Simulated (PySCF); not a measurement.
Single-point calculation of GeH$_{2}$S

The run: single-point calculation of GeH$_{2}$S. Method and program: CCSDT(Q)/STO-3G, RHF (PySCF 2.14.0).

A bond length was changed on purpose from its optimised value.

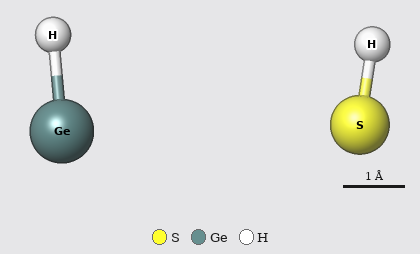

*The input geometry (ball-and-stick view, seen on its broad side). Sticks mark near contacts.*

Bond lengths as drawn: Ge–H 1.59 Å and H–S 1.34 Å.

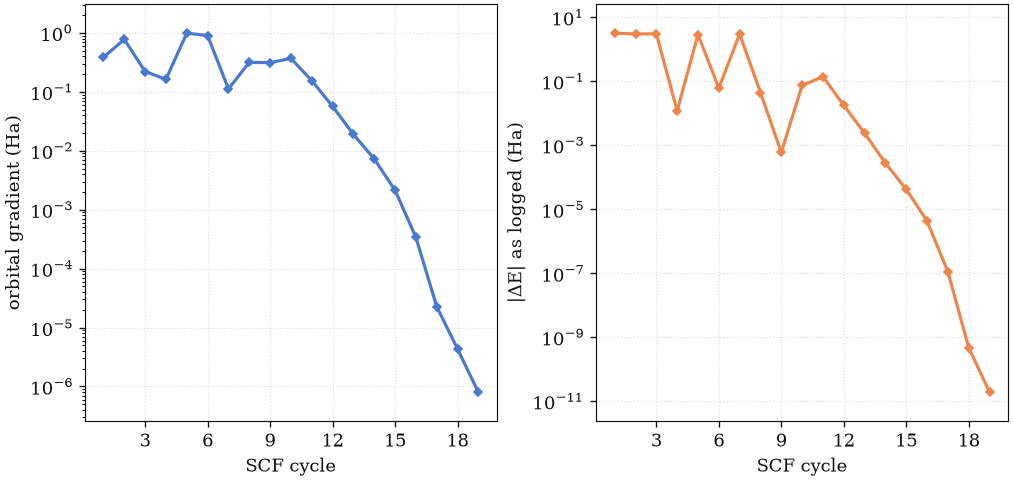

*Convergence of the self-consistent field: orbital gradient and size of the energy change against the SCF cycle.*

The residual falls unevenly and jumps up by a factor of two or more 3 times on the way down.

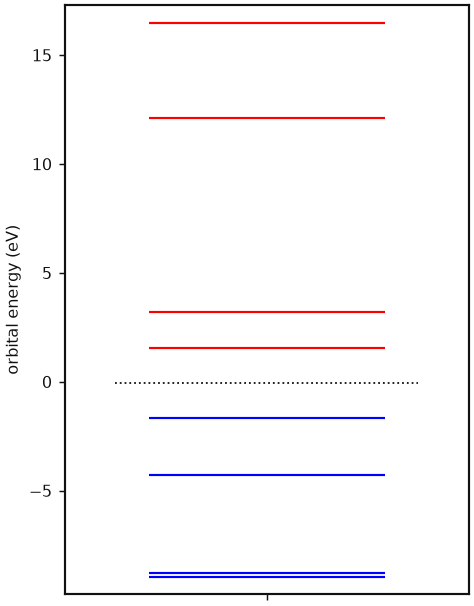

*Orbital energies near the frontier (SCF reference); the dotted line parts filled from empty levels, and levels within 0.02 eV of each other stand side by side.*

Highest filled −1.65 eV, lowest empty 1.54 eV, 3.19 eV apart.

The input and output of the run follow.

**Input (calc.py)**
```python
from pyscf import gto, scf, cc

mol = gto.M(
    atom='S 0.034784 -3.529461 1.490071; Ge -0.841700 0.737900 -0.743600; H 1.257284 -3.289761 1.989571; H 0.561200 1.365900 -0.319400',
    verbose=4,
    max_memory=1860,
    spin=0,
    basis='sto-3g',
)

myscf = scf.RHF(mol)
myscf.conv_tol = 1e-10
myscf.kernel()
if not myscf.converged:
    myscf = myscf.newton().run(myscf.mo_coeff, myscf.mo_occ)

mycc = cc.CCSDT(myscf, frozen=14)
mycc.kernel()
e_bracket, e_q = mycc.ccsdt_q()
etot = mycc.e_tot + e_q
print('E = %.10f Eh' % etot)
```

Command:
```bash
OMP_NUM_THREADS=1 python calc.py
```

**Output**
```
PySCF version 2.14.0

[INPUT] num. atoms = 4
[INPUT] num. electrons = 50
[INPUT] charge = 0
[INPUT] spin (= nelec alpha-beta = 2S) = 0
[INPUT] symmetry False subgroup None
[INPUT] Mole.unit = angstrom
[INPUT] Symbol           X                Y                Z      unit          X                Y                Z       unit  Magmom
[INPUT]  1 S      0.034784000000  -3.529461000000   1.490071000000 AA    0.065732233517  -6.669714657334   2.815826096157 Bohr   0.0
[INPUT]  2 Ge    -0.841700000000   0.737900000000  -0.743600000000 AA   -1.590582479046   1.394428907317  -1.405200346227 Bohr   0.0
[INPUT]  3 H      1.257284000000  -3.289761000000   1.989571000000 AA    2.375922420798  -6.216747305275   3.759744295377 Bohr   0.0
[INPUT]  4 H      0.561200000000   1.365900000000  -0.319400000000 AA    1.060514301106   2.581176913543  -0.603578524186 Bohr   0.0

nuclear repulsion = 77.1800191448043
number of shells = 15
number of NR pGTOs = 87
number of NR cGTOs = 29
basis = sto-3g
ecp = {}

******** <class 'pyscf.scf.hf.RHF'> ********
method = RHF
initial guess = minao
damping factor = 0
level_shift factor = 0
DIIS = <class 'pyscf.scf.diis.CDIIS'>
diis_start_cycle = 1
diis_space = 8
diis_damp = 0
SCF conv_tol = 1e-10
SCF conv_tol_grad = None
SCF max_cycles = 50
direct_scf = True
direct_scf_tol = 1e-13
Set gradient conv threshold to 1e-05
Initial guess from minao.
init E= -2442.42892210567
  HOMO = -0.308751828741835  LUMO = -0.268101315186334  gap/eV = 1.10616
cycle= 1 E= -2445.61450635784  delta_E= -3.19  |g|= 0.386  |ddm|= 2.29
  HOMO = -0.0399193626118526  LUMO = 0.132732490032821  gap/eV = 4.69810
cycle= 2 E= -2442.61519670987  delta_E=    3  |g|= 0.778  |ddm|= 4.64
  HOMO = -0.197422249207691  LUMO = 0.167966102929744  gap/eV = 9.94272
cycle= 3 E= -2445.64627725847  delta_E= -3.03  |g|= 0.221  |ddm|= 4.64
  HOMO = -0.122699355055446  LUMO = 0.0949912317489023  gap/eV = 5.92366
cycle= 4 E= -2445.65820824191  delta_E= -0.0119  |g|= 0.163  |ddm|= 0.139
  HOMO = -0.00686889217541997  LUMO = 0.017993590376388  gap/eV = 0.67654
cycle= 5 E= -2442.77430302347  delta_E= 2.88  |g|= 0.991  |ddm|= 4.57
  HOMO = -0.0099200373172369  LUMO = 0.0224226117150014  gap/eV = 0.88009
cycle= 6 E= -2442.71336696021  delta_E= 0.0609  |g|= 0.902  |ddm|= 0.151
  HOMO = -0.00490198542564224  LUMO = 0.00737613153532002  gap/eV = 0.33410
cycle= 7 E= -2445.71587121176  delta_E=   -3  |g|= 0.112  |ddm|= 4.36
  HOMO = -0.0214791747452815  LUMO = 0.0200490171403098  gap/eV = 1.13004
cycle= 8 E= -2445.67153739383  delta_E= 0.0443  |g|= 0.316  |ddm|= 1.87
  HOMO = -0.0232991924940857  LUMO = 0.0213735249477482  gap/eV = 1.21561
cycle= 9 E= -2445.6721342254  delta_E= -0.000597  |g|= 0.313  |ddm|= 0.0182
  HOMO = -0.0415693973588072  LUMO = 0.0403868030781088  gap/eV = 2.23014
cycle= 10 E= -2445.59824172976  delta_E= 0.0739  |g|= 0.369  |ddm|= 0.519
  HOMO = -0.0485547916081059  LUMO = 0.0524770992719022  gap/eV = 2.74922
cycle= 11 E= -2445.73770087921  delta_E= -0.139  |g|= 0.155  |ddm|= 0.976
  HOMO = -0.0521164711441773  LUMO = 0.0514129091604859  gap/eV = 2.81718
cycle= 12 E= -2445.75549064993  delta_E= -0.0178  |g|= 0.0569  |ddm|= 0.325
  HOMO = -0.0593615822781546  LUMO = 0.0563048431826977  gap/eV = 3.14744
cycle= 13 E= -2445.7578494424  delta_E= -0.00236  |g|= 0.019  |ddm|= 0.119
  HOMO = -0.0595039567112051  LUMO = 0.0558081884217552  gap/eV = 3.13780
cycle= 14 E= -2445.75812716786  delta_E= -0.000278  |g|= 0.00728  |ddm|= 0.0411
  HOMO = -0.0610876967367529  LUMO = 0.0567917064577176  gap/eV = 3.20766
cycle= 15 E= -2445.75816888509  delta_E= -4.17e-05  |g|= 0.00214  |ddm|= 0.0322
  HOMO = -0.0606957302338426  LUMO = 0.0565700648023412  gap/eV = 3.19096
cycle= 16 E= -2445.75817314004  delta_E= -4.25e-06  |g|= 0.000342  |ddm|= 0.00902
  HOMO = -0.0607742495041291  LUMO = 0.0566247755513077  gap/eV = 3.19459
cycle= 17 E= -2445.758173251  delta_E= -1.11e-07  |g|= 2.27e-05  |ddm|= 0.00131
  HOMO = -0.0607635359157938  LUMO = 0.0566161954008966  gap/eV = 3.19407
cycle= 18 E= -2445.75817325147  delta_E= -4.71e-10  |g|= 4.35e-06  |ddm|= 9.46e-05
  HOMO = -0.0607655517202206  LUMO = 0.0566180059945187  gap/eV = 3.19417
cycle= 19 E= -2445.75817325149  delta_E= -1.91e-11  |g|= 8e-07  |ddm|= 1.29e-05
  HOMO = -0.060765716213686  LUMO = 0.0566180092106676  gap/eV = 3.19417
Extra cycle  E= -2445.75817325148  delta_E= 7.28e-12  |g|= 1.58e-06  |ddm|= 8.67e-06
converged SCF energy = -2445.75817325148

******** <class 'pyscf.cc.rccsdt.RCCSDT'> ********
RCCSDT nocc = 11, nmo = 15
Allocating only the i<=j<=k part of the T3 amplitude in memory
frozen orbitals 14
max_cycle = 50
conv_tol = 1e-07
conv_tol_normt = 1e-06
diis with the T3 amplitude
diis_space = 6
diis_start_cycle = 0
diis_start_energy_diff = 1e+09
einsum_backend: numpy
_make_eris_incore_RCCSDT
blksize  8    blksize_oovv  4    blksize_oooo  4    blksize_vvvv  1

WARN: A large `blksize` is being used, which may cause large memory consumption
      for storing contraction intermediates. If memory is sufficient, consider using
      `pyscf.cc.rccsdt_highm.RCCSDT` instead.

Approximate memory usage estimate
    T3 memory                 143 KB
    R3 memory                 143 KB
    Symmetrized T3 memory    66.0 KB
    ERIs memory               396 KB
    T1-ERIs memory            396 KB
    Intermediates memory      396 KB
    Block workspace           120 KB
    T3 einsum buffer          120 KB
Init t2, MP2 energy = -2445.933652253485  E_corr(MP2) -0.175479002001
Init E_corr(RCCSDT) = -0.175479002001167
cycle =  1  E_corr(RCCSDT) = -0.092073386522  dE =  8.340561547904e-02  norm(d tamps) = 7.20894815e-01
cycle =  2  E_corr(RCCSDT) = -0.225620192578  dE = -1.335468060557e-01  norm(d tamps) = 1.27907159e+00
cycle =  3  E_corr(RCCSDT) = -0.163043187568  dE =  6.257700500942e-02  norm(d tamps) = 3.06635799e+00
cycle =  4  E_corr(RCCSDT) = -0.183893904773  dE = -2.085071720488e-02  norm(d tamps) = 4.81608717e-01
cycle =  5  E_corr(RCCSDT) = -0.190012036719  dE = -6.118131946048e-03  norm(d tamps) = 3.63349991e-01
cycle =  6  E_corr(RCCSDT) = -0.202473150616  dE = -1.246111389626e-02  norm(d tamps) = 3.18949209e-01
cycle =  7  E_corr(RCCSDT) = -0.229466397471  dE = -2.699324685530e-02  norm(d tamps) = 2.23312473e-01
cycle =  8  E_corr(RCCSDT) = -0.229179913847  dE =  2.864836243701e-04  norm(d tamps) = 1.05832857e-02
cycle =  9  E_corr(RCCSDT) = -0.228854551337  dE =  3.253625092575e-04  norm(d tamps) = 4.77825967e-03
cycle = 10  E_corr(RCCSDT) = -0.228603125902  dE =  2.514254348073e-04  norm(d tamps) = 3.55271512e-03
cycle = 11  E_corr(RCCSDT) = -0.229114055039  dE = -5.109291369921e-04  norm(d tamps) = 3.95317769e-03
cycle = 12  E_corr(RCCSDT) = -0.229106556816  dE =  7.498223145275e-06  norm(d tamps) = 1.57268291e-03
cycle = 13  E_corr(RCCSDT) = -0.229092830314  dE =  1.372650217540e-05  norm(d tamps) = 6.44381603e-04
cycle = 14  E_corr(RCCSDT) = -0.229079432213  dE =  1.339810080470e-05  norm(d tamps) = 6.77239694e-04
cycle = 15  E_corr(RCCSDT) = -0.229067812898  dE =  1.161931567698e-05  norm(d tamps) = 7.45642199e-04
cycle = 16  E_corr(RCCSDT) = -0.229082312692  dE = -1.449979467302e-05  norm(d tamps) = 7.86720206e-04
cycle = 17  E_corr(RCCSDT) = -0.229080060237  dE =  2.252454871510e-06  norm(d tamps) = 8.02596014e-04
cycle = 18  E_corr(RCCSDT) = -0.229086437814  dE = -6.377576724642e-06  norm(d tamps) = 7.95830494e-04
cycle = 19  E_corr(RCCSDT) = -0.229110211937  dE = -2.377412236582e-05  norm(d tamps) = 8.27115115e-04
cycle = 20  E_corr(RCCSDT) = -0.229092586706  dE =  1.762523082774e-05  norm(d tamps) = 8.18742794e-04
cycle = 21  E_corr(RCCSDT) = -0.229093157185  dE = -5.704794871775e-07  norm(d tamps) = 8.03371907e-04
cycle = 22  E_corr(RCCSDT) = -0.229079555619  dE =  1.360156634214e-05  norm(d tamps) = 7.73050487e-04
cycle = 23  E_corr(RCCSDT) = -0.229085126877  dE = -5.571258312492e-06  norm(d tamps) = 7.86724696e-04
cycle = 24  E_corr(RCCSDT) = -0.229088344060  dE = -3.217182599047e-06  norm(d tamps) = 7.95953319e-04
cycle = 25  E_corr(RCCSDT) = -0.229080501843  dE =  7.842216891929e-06  norm(d tamps) = 7.56533084e-04
cycle = 26  E_corr(RCCSDT) = -0.229089063695  dE = -8.561852388539e-06  norm(d tamps) = 6.95490017e-04
cycle = 27  E_corr(RCCSDT) = -0.229063865498  dE =  2.519819740587e-05  norm(d tamps) = 4.66326169e-04
cycle = 28  E_corr(RCCSDT) = -0.229088956909  dE = -2.509141121787e-05  norm(d tamps) = 4.72949264e-04
cycle = 29  E_corr(RCCSDT) = -0.229086773728  dE =  2.183181192383e-06  norm(d tamps) = 3.21389542e-04
cycle = 30  E_corr(RCCSDT) = -0.229081435063  dE =  5.338664671312e-06  norm(d tamps) = 2.29041474e-04
cycle = 31  E_corr(RCCSDT) = -0.229084405314  dE = -2.970251169382e-06  norm(d tamps) = 2.09758966e-04
cycle = 32  E_corr(RCCSDT) = -0.229084804522  dE = -3.992075803816e-07  norm(d tamps) = 6.98299522e-05
cycle = 33  E_corr(RCCSDT) = -0.229084896673  dE = -9.215152702025e-08  norm(d tamps) = 6.53187620e-05
cycle = 34  E_corr(RCCSDT) = -0.229085453147  dE = -5.564734862629e-07  norm(d tamps) = 3.51983454e-05
cycle = 35  E_corr(RCCSDT) = -0.229083722458  dE =  1.730688925367e-06  norm(d tamps) = 2.35375291e-05
cycle = 36  E_corr(RCCSDT) = -0.229085063003  dE = -1.340545102230e-06  norm(d tamps) = 2.91151823e-05
cycle = 37  E_corr(RCCSDT) = -0.229085057267  dE =  5.736182501215e-09  norm(d tamps) = 1.22338100e-05
cycle = 38  E_corr(RCCSDT) = -0.229084922042  dE =  1.352245857789e-07  norm(d tamps) = 1.05016309e-05
cycle = 39  E_corr(RCCSDT) = -0.229085055381  dE = -1.333385965807e-07  norm(d tamps) = 8.35402961e-06
cycle = 40  E_corr(RCCSDT) = -0.229085031036  dE =  2.434486545688e-08  norm(d tamps) = 6.29180100e-06
cycle = 41  E_corr(RCCSDT) = -0.229085026740  dE =  4.296080657884e-09  norm(d tamps) = 6.28164479e-06
cycle = 42  E_corr(RCCSDT) = -0.229085078109  dE = -5.136946024109e-08  norm(d tamps) = 2.37786735e-06
cycle = 43  E_corr(RCCSDT) = -0.229084970470  dE =  1.076392177335e-07  norm(d tamps) = 1.96752529e-06
cycle = 44  E_corr(RCCSDT) = -0.229084998009  dE = -2.753826874868e-08  norm(d tamps) = 1.76510905e-06
cycle = 45  E_corr(RCCSDT) = -0.229085015174  dE = -1.716594186241e-08  norm(d tamps) = 1.22535341e-06
cycle = 46  E_corr(RCCSDT) = -0.229084999298  dE =  1.587633885469e-08  norm(d tamps) = 1.07953200e-06
cycle = 47  E_corr(RCCSDT) = -0.229085009433  dE = -1.013440747988e-08  norm(d tamps) = 1.19570228e-06
cycle = 48  E_corr(RCCSDT) = -0.229085010091  dE = -6.583024680928e-10  norm(d tamps) = 1.09528791e-06
cycle = 49  E_corr(RCCSDT) = -0.229084992391  dE =  1.769975549459e-08  norm(d tamps) = 1.06058313e-06
cycle = 50  E_corr(RCCSDT) = -0.229085013686  dE = -2.129463563816e-08  norm(d tamps) = 9.37137378e-07
RCCSDT converged
E(RCCSDT) = -2445.987258265169   E_corr = -0.2290850136857231
E_corr(same-spin) = 0.000513157336706302
E_corr(oppo-spin) = -0.229598171022429
_make_eris_incore_RCCSDT
[Q] correction =  7.918794587887e-04    (Q) correction =  6.214047924319e-04
E = -2445.9866368604 Eh
```

**Summary**

| quantity | value |
| --- | --- |
| outcome | converged |
| total energy | −2445.986637 hartree |
| SCF energy | −2445.758173 hartree |
| correlation energy | −0.228464 hartree |
| basis functions | 29 |
| T1 diagnostic | 0.067 |
| HOMO of the SCF reference | −1.65 eV |
| LUMO of the SCF reference | 1.54 eV |
| hardware | 1 thread of Arm Neoverse V2, 24 GiB of memory available, shared host |
| wall time | 5.4 s |
| peak memory | 0.11 GiB |

Also noted for this run: large T1 diagnostic.
